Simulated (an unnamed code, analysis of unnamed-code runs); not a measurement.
# Charge state 0 of Tl_Ba in BaO (Fm-3m)

Aim: the structure, spin and electronic states of Tl_Ba in BaO (Fm-3m) with charge 0. The model is a cell of 64 host atoms with 1 Ba taken out and 1 Tl put in.

Method: plane-wave PAW DFT, LDA; relaxation and single points of a defect supercell, in the unnamed code.

### 1. The starting structure

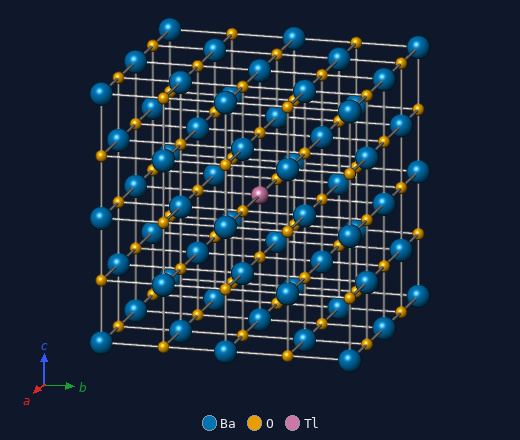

The starting structure, seen slightly off an axis (barium blue, oxygen orange, thallium pink). Some periodic images of atoms are drawn too.

The cell holds 64 atoms: 31 Ba, 32 O and 1 Tl. Cell: a = 10.868 Å, b = 10.868 Å, c = 10.868 Å, α = 90.0°, β = 90.0°, γ = 90.0°. It derives from BaO (space group Fm-3m). Nearest the centre at fractional (0.500, 0.500, 0.500): Tl57 at 0.00 Å, O62 at 2.72 Å, O61 at 2.72 Å, O31 at 2.72 Å, O63 at 2.72 Å, O53 at 2.72 Å, O46 at 2.72 Å, Ba12 at 3.84 Å.

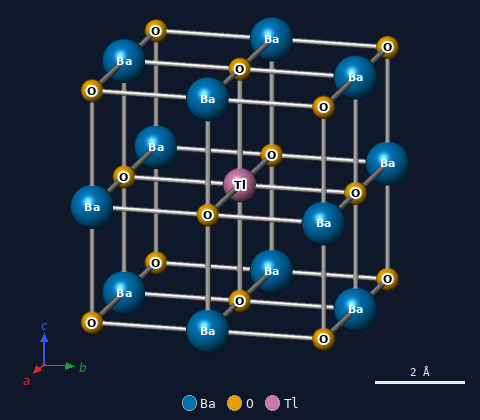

The atoms within 5 Å of the centre.

Coordinates:

```xyz
64
Lattice="10.8681 0.0000 0.0000 0.0000 10.8681 0.0000 0.0000 0.0000 10.8681" Properties=species:S:1:pos:R:3 pbc="T T T"
Ba    0.0000    0.0000    0.0000
Ba    0.0000    2.7170    2.7170
Ba    2.7170    0.0000    2.7170
Ba    2.7170    2.7170    0.0000
O     0.0000    0.0000    2.7170
O     0.0000    2.7170    0.0000
O     2.7170    0.0000    0.0000
O     2.7170    2.7170    2.7170
Ba    0.0000    0.0000    5.4340
Ba    0.0000    2.7170    8.1511
Ba    2.7170    0.0000    8.1511
Ba    2.7170    2.7170    5.4340
O     0.0000    0.0000    8.1511
O     0.0000    2.7170    5.4340
O     2.7170    0.0000    5.4340
O     2.7170    2.7170    8.1511
Ba    0.0000    5.4340    0.0000
Ba    0.0000    8.1511    2.7170
Ba    2.7170    5.4340    2.7170
Ba    2.7170    8.1511    0.0000
O     0.0000    5.4340    2.7170
O     0.0000    8.1511    0.0000
O     2.7170    5.4340    0.0000
O     2.7170    8.1511    2.7170
Ba    0.0000    5.4340    5.4340
Ba    0.0000    8.1511    8.1511
Ba    2.7170    5.4340    8.1511
Ba    2.7170    8.1511    5.4340
O     0.0000    5.4340    8.1511
O     0.0000    8.1511    5.4340
O     2.7170    5.4340    5.4340
O     2.7170    8.1511    8.1511
Ba    5.4340    0.0000    0.0000
Ba    5.4340    2.7170    2.7170
Ba    8.1511    0.0000    2.7170
Ba    8.1511    2.7170    0.0000
O     5.4340    0.0000    2.7170
O     5.4340    2.7170    0.0000
O     8.1511    0.0000    0.0000
O     8.1511    2.7170    2.7170
Ba    5.4340    0.0000    5.4340
Ba    5.4340    2.7170    8.1511
Ba    8.1511    0.0000    8.1511
Ba    8.1511    2.7170    5.4340
O     5.4340    0.0000    8.1511
O     5.4340    2.7170    5.4340
O     8.1511    0.0000    5.4340
O     8.1511    2.7170    8.1511
Ba    5.4340    5.4340    0.0000
Ba    5.4340    8.1511    2.7170
Ba    8.1511    5.4340    2.7170
Ba    8.1511    8.1511    0.0000
O     5.4340    5.4340    2.7170
O     5.4340    8.1511    0.0000
O     8.1511    5.4340    0.0000
O     8.1511    8.1511    2.7170
Tl    5.4340    5.4340    5.4340
Ba    5.4340    8.1511    8.1511
Ba    8.1511    5.4340    8.1511
Ba    8.1511    8.1511    5.4340
O     5.4340    5.4340    8.1511
O     5.4340    8.1511    5.4340
O     8.1511    5.4340    5.4340
O     8.1511    8.1511    8.1511
```

The host's dielectric constants go in as inputs: 4.31 for the electrons alone, 77.09 with the ions, computed on the host (DFPT, PBEsol, on the LDA cell), and a cell off the functional's own equilibrium shifts the ionic part.

The cell's shortest repeat is 10.9 Å.

Spin is on, and the cell's moment is fixed at 1 μB.

### 2. Relaxation, LDA

Each atom starts 0.05 Å or so off its site in a random direction: a symmetric start keeps its symmetry, and would miss off-centre moves and Jahn–Teller distortions. Forces are taken at the zone centre alone. The electron count is odd, so at least one spin is unpaired; this run locks the moment at 1 μB.

q0_M1.relax_smeared/input.yaml reads:

```yaml
crystal:
  lattice:
    - [5.43403754, 0.0, 0.0]
    - [0.0, 5.43403754, 0.0]
    - [0.0, 0.0, 5.43403754]
  atoms:
    - { symbol: Ba, position: [0.0, 0.0, 0.0] }
    - { symbol: Ba, position: [0.0, 0.5, 0.5] }
    - { symbol: Ba, position: [0.5, 0.0, 0.5] }
    - { symbol: Ba, position: [0.5, 0.5, 0.0] }
    - { symbol: O, position: [0.0, 0.0, 0.5] }
    - { symbol: O, position: [0.0, 0.5, 0.0] }
    - { symbol: O, position: [0.5, 0.0, 0.0] }
    - { symbol: O, position: [0.5, 0.5, 0.5] }
  supercell: [2, 2, 2]
  defects: [{ substitution: { at: 56, symbol: Tl } }]
basis:
  ecutwfc: 420
  xc_grid: 2
hamiltonian:
  xc: lda
kpoints:
  mp_grid: { grid: [1, 1, 1] }
magnetization:
  spin_polarized: true
  initial_magnetization: 1
  spin_locking: { lock_magnetization: hard }
scf:
  occupations: { method: fermi_dirac, width: 0.01 }
  max_iter: 100
output:
  forces: true
  charged_corrections: { epsilon: 4.31, static_epsilon: 77.09 }
relax:
  f_tol: 0.01
  max_steps: 80
  random_displacement: { amplitude: 0.05, seed: 2800 }
checkpoint:
  write: "../q0_M1.relax_smeared.run"
  compress: false
  write_wavefunctions: true
  write_every: 100000
```

Run with:

```console
> dft run input.yaml --threads 4 --pin off --max-ram 14131MiB --backend cpu --events-out ev --progress --plain --runs-dir out
```

Numbers of over 12 decimals in the logs are rounded to 6 here.

What it wrote:

```text
[... repeated set-up lines and file paths are left out, and long positions are rounded to six places ...]
Engine: dft, aarch64-unknown-linux-gnu
Pseudopotentials: kind: paw
Pseudopotential: Ba, paw, valence charge 10, recommended cutoff 420 eV (normal), Ba.paw
Pseudopotential: O, paw, valence charge 6, recommended cutoff 420 eV (normal), O.paw
Pseudopotential: Tl, paw, valence charge 13, recommended cutoff 420 eV (normal), Tl.paw
Functional definition: SPW92
  exchange = slater_x
  correlation = pw_c
Crystal: 64 atoms, lattice volume = 1283.683 Å³
Basis set: ecut = 420 eV, 25173 PW (Γ), exchange–correlation on 150×150×150 points (8 copies of the dense FFT grid, shifted against one another)
Bands: 322, of which v1, the nominal top of the filled ones, is band 258 counted from 1 (257 counted from 0)
Symmetry: 1 space group operations
k-points: 1
Non-local potential: Ba, projectors of the file, l = 0: 3, l = 1: 2, l = 2: 2, l = 3: 2
Non-local potential: O, projectors of the file, l = 0: 2, l = 1: 2, l = 2: 1
Non-local potential: Tl, projectors of the file, l = 0: 2, l = 1: 2, l = 2: 2, l = 3: 1
PAW form: soft (Blöchl's): semilocal exchange-correlation on the pseudo side does not see the compensation charge
PAW frozen core: Ba, regenerated for the run's functional, and the local potential with it (the file was generated under x = pbe(κ = 0.804, μ = 0.219515), c = pbe(β = 0.066725))
PAW frozen core: O, regenerated for the run's functional, and the local potential with it (the file was generated under x = pbe(κ = 0.804, μ = 0.219515), c = pbe(β = 0.066725))
PAW frozen core: Tl, regenerated for the run's functional, and the local potential with it (the file was generated under x = pbe(κ = 0.804, μ = 0.219515), c = pbe(β = 0.066725))
PAW one-centre angular grid: Ba, 194 points (default); XC on 64 Gauss nodes
PAW one-centre angular grid: O, 110 points (default); XC on 64 Gauss nodes
PAW one-centre angular grid: Tl, 590 points (default); XC on 64 Gauss nodes
Initial density: superposition of atomic densities (chi_scale 0.1, normalization cell, long waves kept (reshape's long-wave potential 0.14 eV rms))
Starting moments: Σ|m| = 1 μB on 64 of 64 sites
Initial wavefunctions: pseudopotential atomic-orbital guess
Functional: x = slater, c = lda
SCF iter   1: F=—  HF=-208183.606687 eV  |F-HF|=—  |Δ(HF+E_count)|=         —  Δρ=5.02e-2 (↑5.02e-2 ↓4.95e-2)  dr2=1.29e2  dr2_m=5.72e-3  M=1.000 μB ∫|m|=1.004 μB  β_m=0.30  ethr=3.10e-3  ⟨swp⟩=7.0  Hψ=2932  notcnv=0  defer=65
preconditioner: auto → Kerker (q_TF=auto, 2.343 Å⁻¹)  [metal: Δε(μ)=0.016 eV  Ē_g=11.563 eV  σ=0.010 eV  W_gap=0.38  n_scr=256 (ndim 8)  ℏωp=22.1 eV  f_vac=0.000  D(μ)=51.81/eV (n_scr^D=436)]
spin=Collinear: Kerker preconditioning applied to the charge; magnetization (m = ρ↑ − ρ↓) channel mixes plain (no charge-response kernel on spin).
SCF iter   2: F=—  HF=-208163.969311 eV  |F-HF|=—  |Δ(HF+E_count)|=    1.96e1  Δρ=1.51e-2 (↑1.44e-2 ↓1.51e-2)  dr2=1.57e1  dr2_m=8.02e-2  M=1.000 μB ∫|m|=1.079 μB  β_m=0.34  ethr=3.10e-3  ⟨swp⟩=2.5  Hψ=1215  notcnv=0  defer=110
SCF iter   3: F=—  HF=-208161.968179 eV  |F-HF|=—  |Δ(HF+E_count)|=    2.00e0  Δρ=8.41e-3 (↑7.56e-3 ↓8.41e-3)  dr2=6.39e0  dr2_m=3.66e-2  M=1.000 μB ∫|m|=1.086 μB  β_m=0.63  ethr=3.04e-3  ⟨swp⟩=2.5  Hψ=700  notcnv=0  defer=110
SCF iter   4: F=—  HF=-208161.596017 eV  |F-HF|=—  |Δ(HF+E_count)|=   3.72e-1  Δρ=1.26e-2 (↑8.18e-3 ↓1.26e-2)  dr2=6.35e0  dr2_m=9.71e-2  M=1.000 μB ∫|m|=1.113 μB  β_m=0.48  ethr=1.24e-3  ⟨swp⟩=2.5  Hψ=1214  notcnv=0  defer=116
SCF iter   5: F=—  HF=-208160.846067 eV  |F-HF|=—  |Δ(HF+E_count)|=   7.50e-1  Δρ=2.54e-3 (↑1.71e-3 ↓2.54e-3)  dr2=2.70e-1  dr2_m=1.13e-2  M=1.000 μB ∫|m|=1.121 μB  β_m=0.53  ethr=1.23e-3  ⟨swp⟩=2.5  Hψ=936  notcnv=0  defer=110
SCF iter   6: F=—  HF=-208160.826544 eV  |F-HF|=—  |Δ(HF+E_count)|=   1.95e-2  Δρ=1.34e-3 (↑8.87e-4 ↓1.34e-3)  dr2=6.33e-2  dr2_m=4.02e-3  M=1.000 μB ∫|m|=1.129 μB  β_m=0.62  ethr=5.25e-5  ⟨swp⟩=3.0  Hψ=762  notcnv=0  defer=110
SCF iter   7: F=—  HF=-208160.829987 eV  |F-HF|=—  |Δ(HF+E_count)|=   3.44e-3  Δρ=1.02e-3 (↑6.93e-4 ↓1.02e-3)  dr2=3.98e-2  dr2_m=6.33e-4  M=1.000 μB ∫|m|=1.127 μB  β_m=0.54  ethr=1.23e-5  ⟨swp⟩=3.0  Hψ=1220  notcnv=0  defer=110
SCF iter   8: F=—  HF=-208160.825424 eV  |F-HF|=—  |Δ(HF+E_count)|=   4.56e-3  Δρ=5.17e-4 (↑1.63e-4 ↓5.17e-4)  dr2=7.14e-3  dr2_m=6.68e-4  M=1.000 μB ∫|m|=1.123 μB  β_m=0.56  ethr=7.72e-6  ⟨swp⟩=2.0  Hψ=1006  notcnv=0  defer=110
SCF iter   9: F=—  HF=-208160.825036 eV  |F-HF|=—  |Δ(HF+E_count)|=   3.88e-4  Δρ=9.39e-5 (↑8.25e-5 ↓9.39e-5)  dr2=4.90e-4  dr2_m=9.00e-6  M=1.000 μB ∫|m|=1.129 μB  β_m=0.61  ethr=1.39e-6  ⟨swp⟩=2.0  Hψ=709  notcnv=0  defer=110
SCF iter  10: F=—  HF=-208160.823437 eV  |F-HF|=—  |Δ(HF+E_count)|=   1.60e-3  Δρ=6.12e-5 (↑3.21e-5 ↓6.12e-5)  dr2=2.47e-4  dr2_m=5.03e-6  M=1.000 μB ∫|m|=1.130 μB  β_m=0.62  ethr=9.51e-8  ⟨swp⟩=2.0  Hψ=1049  notcnv=0  defer=110
SCF iter  11: F=—  HF=-208160.823424 eV  |F-HF|=—  |Δ(HF+E_count)|=   1.31e-5  Δρ=3.20e-5 (↑2.50e-5 ↓3.20e-5)  dr2=4.43e-5  dr2_m=7.38e-7  M=1.000 μB ∫|m|=1.129 μB  β_m=0.50  ethr=4.80e-8  ⟨swp⟩=2.0  Hψ=712  notcnv=0  defer=110
SCF iter  12: F=—  HF=-208160.823418 eV  |F-HF|=—  |Δ(HF+E_count)|=   5.59e-6  Δρ=8.99e-6 (↑7.09e-6 ↓8.99e-6)  dr2=2.98e-6  dr2_m=1.40e-7  M=1.000 μB ∫|m|=1.129 μB  β_m=0.50  ethr=8.61e-9  ⟨swp⟩=2.5  Hψ=984  notcnv=0  defer=110
SCF iter  13: F=—  HF=-208160.823418 eV  |F-HF|=—  |Δ(HF+E_count)|=   1.83e-7  Δρ=4.36e-6 (↑3.65e-6 ↓4.36e-6)  dr2=4.52e-7  dr2_m=8.98e-8  M=1.000 μB ∫|m|=1.129 μB  β_m=0.65  ethr=4.85e-10  ⟨swp⟩=3.0  Hψ=1683  notcnv=0
SCF iter  14: F=-208160.823418 eV  HF=-208160.823418 eV  |F-HF|=4.12e-7  |Δ(HF+E_count)|=   1.07e-7  Δρ=3.03e-6 (↑3.03e-6 ↓2.87e-6)  dr2=4.68e-7  dr2_m=5.26e-9  M=1.000 μB ∫|m|=1.129 μB  ethr=8.77e-11  ⟨swp⟩=3.0  Hψ=1358  notcnv=0
SCF 1 converged in 14 iterations: F = -208160.823418 eV  dr2 = 4.68e-7
  greatest PAW one-centre occupation: 0.970 electrons in one spin orbital (limit 2), on the Tl atom at site 56 (counted from 0), in its partial waves of l = 2
relax step   1: F+E_penalty+E_count = -208160.82341797 eV  Δ(F+E_penalty+E_count) = +0.000e0 eV  max|allowed force component| = 5.202e-1 eV/Å  Δτ_max = 0.0000 Å  (14 SCF iters, dr2 threshold 2.50e-6 eV, accepted)
[... the SCF cycles and remarks between the steps are left out from here to the last step ...]
relax step   2: F+E_penalty+E_count = -208160.56941157 eV  Δ(F+E_penalty+E_count) = +2.540e-1 eV  max|allowed force component| = 1.008e0 eV/Å  Δτ_max = 0.1950 Å  (17 SCF iters, dr2 threshold 1.69e-5 eV, rejected (line search))
[...]
relax step  18: F+E_penalty+E_count = -208162.27285087 eV  Δ(F+E_penalty+E_count) = -6.016e-3 eV  max|allowed force component| = 1.624e-2 eV/Å  Δτ_max = 0.1268 Å  (9 SCF iters, dr2 threshold 3.31e-6 eV, accepted)
relax step  19: F+E_penalty+E_count = -208162.25635691 eV  Δ(F+E_penalty+E_count) = +1.649e-2 eV  max|allowed force component| = 2.751e-1 eV/Å  Δτ_max = 0.1944 Å  (13 SCF iters, rejected (line search))
relax step  20: F+E_penalty+E_count = -208162.27561261 eV  Δ(F+E_penalty+E_count) = -2.762e-3 eV  max|allowed force component| = 9.270e-3 eV/Å  Δτ_max = 0.0698 Å  (12 SCF iters, accepted)
relax step  21: F+E_penalty+E_count = -208162.27525641 eV  Δ(F+E_penalty+E_count) = +3.562e-4 eV  max|allowed force component| = 3.157e-2 eV/Å  Δτ_max = 0.0865 Å  (10 SCF iters, rejected (line search))
relax step  22: F+E_penalty+E_count = -208162.27634419 eV  Δ(F+E_penalty+E_count) = -7.316e-4 eV  max|allowed force component| = 8.205e-3 eV/Å  Δτ_max = 0.0423 Å  (9 SCF iters, accepted)
relax step  23: F+E_penalty+E_count = -208162.27570710 eV  Δ(F+E_penalty+E_count) = +6.371e-4 eV  max|allowed force component| = 3.058e-2 eV/Å  Δτ_max = 0.0323 Å  (9 SCF iters, rejected (line search))
SCF iter   1: F=—  HF=-208162.279287 eV  |F-HF|=—  |Δ(HF+E_count)|=         —  Δρ=3.09e-4 (↑2.94e-4 ↓3.09e-4)  dr2=5.36e-3  dr2_m=5.14e-6  M=1.000 μB ∫|m|=1.127 μB  β_m=0.30  ethr=7.35e-6  ⟨swp⟩=6.0  Hψ=1752  notcnv=0  defer=110
SCF iter   2: F=—  HF=-208162.278450 eV  |F-HF|=—  |Δ(HF+E_count)|=   8.37e-4  Δρ=1.80e-4 (↑1.73e-4 ↓1.80e-4)  dr2=1.34e-3  dr2_m=5.42e-6  M=1.000 μB ∫|m|=1.127 μB  β_m=0.40  ethr=1.04e-6  ⟨swp⟩=2.0  Hψ=932  notcnv=0  defer=110
SCF iter   3: F=—  HF=-208162.278151 eV  |F-HF|=—  |Δ(HF+E_count)|=   2.99e-4  Δρ=8.61e-5 (↑8.31e-5 ↓8.61e-5)  dr2=3.65e-4  dr2_m=6.16e-7  M=1.000 μB ∫|m|=1.127 μB  β_m=0.44  ethr=2.61e-7  ⟨swp⟩=2.0  Hψ=978  notcnv=0  defer=110
SCF iter   4: F=—  HF=-208162.278092 eV  |F-HF|=—  |Δ(HF+E_count)|=   5.90e-5  Δρ=4.68e-5 (↑2.77e-5 ↓4.68e-5)  dr2=6.92e-5  dr2_m=2.95e-6  M=1.000 μB ∫|m|=1.127 μB  β_m=0.41  ethr=7.09e-8  ⟨swp⟩=2.0  Hψ=984  notcnv=0  defer=110
SCF iter   5: F=—  HF=-208162.276485 eV  |F-HF|=—  |Δ(HF+E_count)|=   1.61e-3  Δρ=1.66e-5 (↑1.64e-5 ↓1.66e-5)  dr2=1.09e-5  dr2_m=7.23e-8  M=1.000 μB ∫|m|=1.127 μB  β_m=0.55  ethr=1.34e-8  ⟨swp⟩=2.0  Hψ=720  notcnv=0  defer=110
SCF iter   6: F=—  HF=-208162.276484 eV  |F-HF|=—  |Δ(HF+E_count)|=   1.59e-6  Δρ=7.45e-6 (↑6.38e-6 ↓7.45e-6)  dr2=2.63e-6  dr2_m=1.95e-8  M=1.000 μB ∫|m|=1.127 μB  β_m=0.50  ethr=2.12e-9  ⟨swp⟩=2.0  Hψ=966  notcnv=0  defer=110
SCF iter   7: F=—  HF=-208162.276483 eV  |F-HF|=—  |Δ(HF+E_count)|=   3.72e-7  Δρ=2.86e-6 (↑2.41e-6 ↓2.86e-6)  dr2=3.27e-7  dr2_m=5.38e-9  M=1.000 μB ∫|m|=1.127 μB  β_m=0.58  ethr=5.10e-10  ⟨swp⟩=2.0  Hψ=966  notcnv=0  defer=110
SCF iter   8: F=—  HF=-208162.276483 eV  |F-HF|=—  |Δ(HF+E_count)|=   2.01e-9  Δρ=2.05e-6 (↑1.37e-6 ↓2.05e-6)  dr2=1.50e-7  dr2_m=2.90e-9  M=1.000 μB ∫|m|=1.127 μB  β_m=0.49  ethr=1.94e-11  ⟨swp⟩=4.0  Hψ=1951  notcnv=0
SCF iter   9: F=-208162.276483 eV  HF=-208162.276483 eV  |F-HF|=1.16e-10  |Δ(HF+E_count)|=   1.49e-8  Δρ=5.80e-7 (↑5.51e-7 ↓5.80e-7)  dr2=7.98e-9  dr2_m=2.47e-10  M=1.000 μB ∫|m|=1.127 μB  ethr=1.94e-11  ⟨swp⟩=3.0  Hψ=1584  notcnv=0
SCF 24 converged in 9 iterations: F = -208162.276483 eV  dr2 = 7.98e-9
relax step  24: F+E_penalty+E_count = -208162.27648347 eV  Δ(F+E_penalty+E_count) = -1.393e-4 eV  max|allowed force component| = 7.377e-3 eV/Å  Δτ_max = 0.0152 Å  (9 SCF iters, accepted)
NSCF: frozen V_eff on 1 k-points
the band table was solved once a step of the walk had ended and its energy, with any forces and stress, was formed, with the checks that follow a solve (2534 applications of the Hamiltonian). They found nothing against the state; [...]
SCF converged after 9 iterations
Stability checked in part: among states of this total moment the steps that led to this state did not find it unstable. No probe was made; neither looks for a lower state of another moment (fixed_total_moment; see scf.lower_state_search)
Magnetization: 1.0000 μB (258.0000 up, 257.0000 down)
Absolute magnetization: 1.1263 μB (∫|ρ↑−ρ↓|, with the PAW one-centre terms)
Spin contamination: 0.0007 ħ² per cell (⟨S²⟩ above its minimum at these occupations)
Per-site moments (μB) at R_I (Å): [(0.00435838, 1.055369), (0.00511659, 1.053472), (0.00339608, 1.046122), [... 61 left out ...]
Free energy (F): -208162.276483 eV
Harris-Foulkes:  -208162.276483 eV  (|F-HF|=1.16e-10)
Internal energy: -208162.257932 eV  (E = F + TS)
E sigma→0 (E₀):  -208162.267208 eV
Entropy (-TS):   -0.018552 eV (-0.290 meV/atom)
Fermi energy:    8.891391 (↑ 10.023817, ↓ 8.891391) eV
--- Per-component energies (eV) ---
  E_band       = -273.535476
  E_kinetic    = 11224.596602
  E_local      = -18332.542739  (includes V_loc(G=0)·N_el)
  E_nonlocal   = 3793.572743
  E_hartree    = 6554.153987
  E_xc         = -7794.186223
  E_vxc        = -7430.649562  (∫ρ·V_xc dr)
  E_paw        = -171355.920623  (= ΣΔE_a)
  E_vpaw       = -2636.899489  (= ΣTr[D̂ρ^β])
  E_aug_tail   = 0.078619  (compensation charges beyond the density's cutoff)
  E_ewald      = -32263.728209
  E_core_change = 11.717911  (= ΣΔE_core)
  E_smearing   = -0.018552  (= −TS)
  E_closure    = -0.000000  (closes the sum)
  Σ components = -208162.276483   (vs F -208162.276483, Δ=0.00e0)
--- Forces (eV/Å), atoms counted from 1 ---
  atom   1  Ba     0.00130954    -0.00342525    -0.00582185
  atom   2  Ba     0.00366442     0.00324861    -0.00369854
  [... 9 atoms left out ...]
  atom  12  Ba     0.00115745     0.00096495     0.00264467
  [... 6 atoms left out ...]
  atom  19  Ba    -0.00167915     0.00173093    -0.00601935
  [... 11 atoms left out ...]
  atom  31  O      0.00171747     0.00068881     0.00119673
  [... 2 atoms left out ...]
  atom  34  Ba    -0.00264234    -0.00334320    -0.00198360
  [... 11 atoms left out ...]
  atom  46  O     -0.00051239    -0.00234805     0.00294200
  [... 6 atoms left out ...]
  atom  53  O      0.00022725     0.00053216    -0.00211077
  [... 3 atoms left out ...]
  atom  57  Tl    -0.00257713     0.00221354     0.00737666
  [... 3 atoms left out ...]
  atom  61  O      0.00044098    -0.00032692    -0.00358609
  atom  62  O     -0.00009967    -0.00206572     0.00133694
  atom  63  O      0.00246975     0.00071615     0.00179507
  [... 1 atom left out ...]
  max |Σ_I F_I| component: 7.87e-6 eV/Å
--- Band table (eV) ---
  k-point 0 ↑: bands = ["-16.8980", "-16.7439", "-16.7437", "-16.7260", [... 314 left out ...] "15.0331", "15.2232", "15.2245", "15.2474"]
  k-point 0 ↓: bands = ["-16.8968", "-16.7431", "-16.7429", "-16.7238", [... 314 left out ...] "15.0404", "15.2282", "15.2295", "15.2519"]
--- Relaxed structure (24 steps of the walk, 18 accepted, 0 SCFs on fresh bases) ---
  F+E_penalty+E_count = -208162.27648347 eV   max|allowed force component| = 7.377e-3 eV/Å
  atoms:
    - { symbol: Ba, position: [0.008041, -0.007197, -0.007185] }
    - { symbol: Ba, position: [0.009459, 0.242964, 0.243009] }
    [... 9 atoms left out ...]
    - { symbol: Ba, position: [0.261342, 0.251104, 0.492263] }
    [... 6 atoms left out ...]
    - { symbol: Ba, position: [0.261423, 0.492014, 0.251537] }
    [... 11 atoms left out ...]
    - { symbol: O, position: [0.220189, 0.501808, 0.501866] }
    [... 2 atoms left out ...]
    - { symbol: Ba, position: [0.510508, 0.244873, 0.244871] }
    [... 11 atoms left out ...]
    - { symbol: O, position: [0.502387, 0.251253, 0.498367] }
    [... 6 atoms left out ...]
    - { symbol: O, position: [0.502258, 0.498561, 0.250797] }
    [... 3 atoms left out ...]
    - { symbol: Tl, position: [0.512936, 0.487882, 0.487833] }
    [... 3 atoms left out ...]
    - { symbol: O, position: [0.498840, 0.501988, 0.780481] }
    - { symbol: O, position: [0.498985, 0.780701, 0.501843] }
    - { symbol: O, position: [0.749647, 0.498422, 0.498427] }
    [... 1 atom left out ...]
```

Run time: 11 min. Hardware: 4 threads of Arm Neoverse V1, shared host; peak memory 2.4 GiB.

[end of part 1 of 2]

[Logs are printed without paths, hosts, clocks, repeated set-up lines and the standing remarks that a program may print on its own settings, such as how far it seeks lower states.]

[Hosts, paths, dates, database ids (printed as entryN), source tags and the programs' standing remarks are cut or masked in the printed files.]

[A defect's name tells the site on which it was built; relaxed atoms can leave that site.]

[For some hosts the program warned that the k-mesh of the response run may be too coarse for force constants and the static dielectric constant; such warnings are not shown here.]
